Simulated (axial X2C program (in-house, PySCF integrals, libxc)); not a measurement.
# Run report: NiMg⁺, relativistic diatomic calculation

- system: NiMg⁺, single determinant with Ω = 1/2 (not the lowest found).
- method: PBE0, two-component X2C with atomic mean-field Coulomb and Gaunt terms, Ni dyall-v2z, Mg dyall-v2z (cores contracted) (axial X2C program (in-house, PySCF integrals, libxc))

## The program's output
```
two-component X2C + atomic mean field  PBE0
basis functions 108  fitting functions 688  grid points 5082
iter        total energy     max residual
   1      -1719.957391731     2.21e-02
   2      -1719.957616294     1.15e-04
   3      -1719.957616369     1.03e-04
   4      -1719.957616402     9.77e-05
   5      -1719.957616429     2.13e-05
   6      -1719.957616433     1.23e-05
   7      -1719.957616434     1.04e-05
converged
one-electron -2533.39136616  Coulomb 819.10470784  exact exchange -19.58040105  xc functional -60.42177830  nuclear repulsion 74.80165876  atomic mean-field constant -0.47043753
```

## The points of the curve

| R (Å) | E (hartree) | dipole (D; origin at the first atom, positive when the second is positive) | highest filled (eV) | lowest empty (eV) |
| --- | --- | --- | --- | --- |
| 2.068 | −1719.938304 | 6.97 | −11.37 | −7.55 |
| 2.163 | −1719.948107 | 7.25 | −11.16 | −7.58 |
| 2.234 | −1719.952884 | 7.44 | −11.03 | −7.60 |
| 2.306 | −1719.955939 | 7.62 | −10.92 | −7.62 |
| 2.377 | −1719.957616 | 7.79 | −10.83 | −7.65 |
| 2.460 | −1719.958231 | 7.96 | −10.74 | −7.67 |
| 2.543 | −1719.957727 | 8.12 | −10.66 | −7.70 |
| 2.650 | −1719.955910 | 8.29 | −10.60 | −7.73 |
| 2.781 | −1719.952500 | 8.47 | −10.55 | −7.77 |

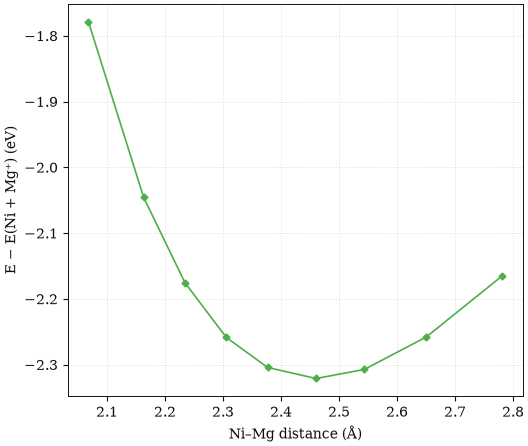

Energy at 9 bond lengths, for one set of occupations held fixed; the line joins the points. A polynomial of degree 6 through 8 points gives rₑ = 2.460 Å, ωₑ = 263.7 cm⁻¹, ωₑxₑ = 1.3 cm⁻¹ and Bₑ = 0.1642 cm⁻¹. The minimum lies 2.32 eV below Ni + Mg⁺, each computed as one determinant at the same level.

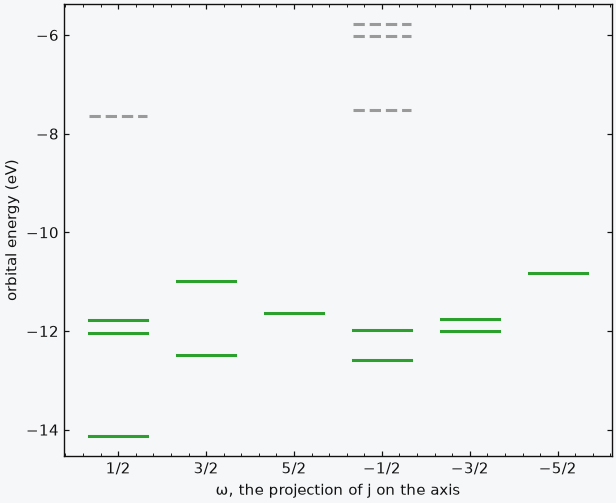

Orbital energies near the frontier at 2.38 Å, filled (solid) and empty (dashed). The highest filled spinor (−5/2; 100 % Ni d) lies at −10.83 eV, the lowest empty one (1/2; 39 % Mg p, 27 % Ni s) at −7.65 eV.

## Input file
```
{"zs": [28, 12], "q": 1, "bas": ["dyall-v2z", "dyall-v2z"], "levels": ["PBE0", "HF", "PW91", "TPSS"], "cc": false, "r0": 2.49, "npts": 10, "nst": 2, "ntry": 6}
```

The line is the task of a batch: nuclear charges, charge, bases, the levels to run, a first guess of the distance and further settings. This report covers PBE0 with spin-orbit coupling. The log is that of the reference distance 2.377 Å.

The run was one of a batch that the task file lists, launched with:
```bash
python <driver script> task.json out
```

## Key numbers

- outcome: converged
- bond length rₑ: 2.460 Å
- ωₑ: 263.7 cm⁻¹
- energy at the minimum: −1719.95823 hartree
- depth below the fragments: 2.32 eV
- hardware: 1 CPU thread, shared host
- wall time: 4.3 s

## Notes

To bear in mind: 9 of the 10 points asked for were kept.
